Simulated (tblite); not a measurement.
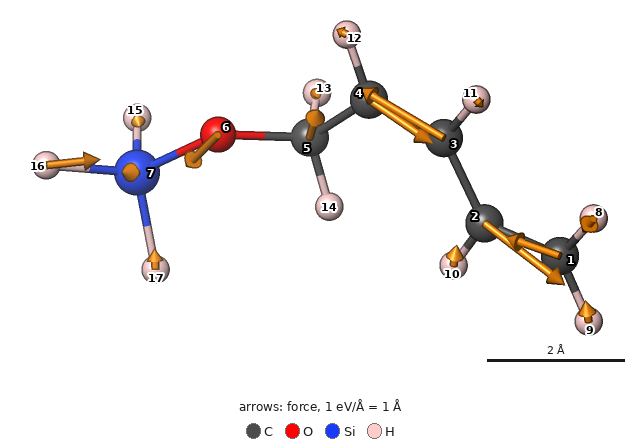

Starting geometry of C5H10OSi with the computed forces as orange arrows. A ball-and-stick model, seen at a tilt.

Method: GFN2-xTB geometry optimisation, gas phase in tblite. 

Question: Is this structure relaxed? If not, where do the atoms go?

Answer: It isn't relaxed: the largest force vector, on C atoms, is 1.59 eV/Å. The final displacements have little in common with the starting forces (cosine between the two patterns 0.10). After 143 geometry steps the energy has fallen by 0.212 eV. The atom that moves furthest after the best rigid fit is H16 (1.38 Å). Largest moves by element: H 1.38 Å, C 0.54 Å, Si 0.40 Å, O 0.34 Å. Some distances before and after: Si7–H16 1.493 → 1.452 Å, O6–Si7 1.655 → 1.618 Å, C1–C2 1.355 → 1.329 Å, C3–C4 1.358 → 1.333 Å. Among the angles between lasting bonds that change: C5–O6–Si7 118.2° → 129.4°, O6–Si7–H16 110.0° → 99.0°, H16–Si7–H17 109.4° → 114.0°. Among other motions, groups turn about C4–C5 by about 55°.

Time and hardware: the GFN2-xTB geometry optimisation behind this (17 atoms in its input) took 0.72 s on one thread of Arm Neoverse V2, with a peak memory of 0.18 GiB. The host was shared, so the time is rough.
